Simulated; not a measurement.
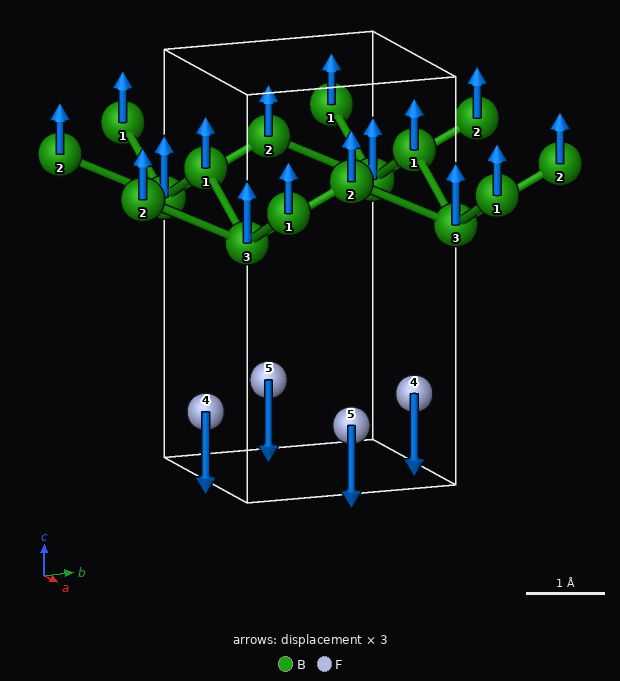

This is a relaxation of solid B3F2 (a generated structure, set up in P4mm) (coarse preliminary run). The starting structure is drawn; blue arrows show the displacements (the part carried along by the change of the cell is left out), magnified 3 times.

A ball-and-stick model of the cell of the calculation, seen slightly off an axis.

Method: DFT PBE, scalar-relativistic, plane waves, PAW. (plane-wave cutoff 420 eV; k-point mesh 6 × 6 × 4; occupations gaussian; smearing width 0.1 eV; collinear spin; cell and atoms relaxed; force threshold 0.04 eV/Å; at most 70 steps)

> What did the optimiser do to the structure, and how much energy did it gain?

The energy falls by 1084 meV per atom in 10 accepted moves (12 points after the start). Largest force component: 1.1 eV/Å at the start, 0.0055 eV/Å at the end. The pressure goes from 5.09 to 0.14 GPa. The SCF was repeated twice at an unchanged geometry on a basis and grid sized afresh for the cell, which shifted the energy by 35.7 meV per atom at most. The largest moves relative to the cell, 0.37 Å, are those of F4 and F5. F4 goes along −c. Largest moves by element: F 0.37 Å, B 0.28 Å. The drawn cell changes as follows: a = b 2.903 → 3.324 Å (+14.5 %), c 5.408 → 4.864 Å (−10.1 %); the volume changes by +18.0 %. Some distances before and after: B1–F4 2.176 → 1.350 Å, B1–B3 1.608 → 1.759 Å. New bonds form: B1–F4 (2.18 → 1.35 Å), B2–F5 (2.18 → 1.35 Å). Bond angles that change, for instance: B3–B1–B3 129.0° → 141.7°, B1–B3–B2 79.3° → 83.8°. The space group stays P4mm (No. 99). The program noted that the starting moments weren't kept. The run may lie on a higher electronic state than the lowest, so the end point isn't shown to be the ground-state structure. The run took 77 s on 1 thread of Intel(R) Xeon(R) Platinum 8488C (Sapphire Rapids), with other jobs on the host, peak memory 0.42 GiB.
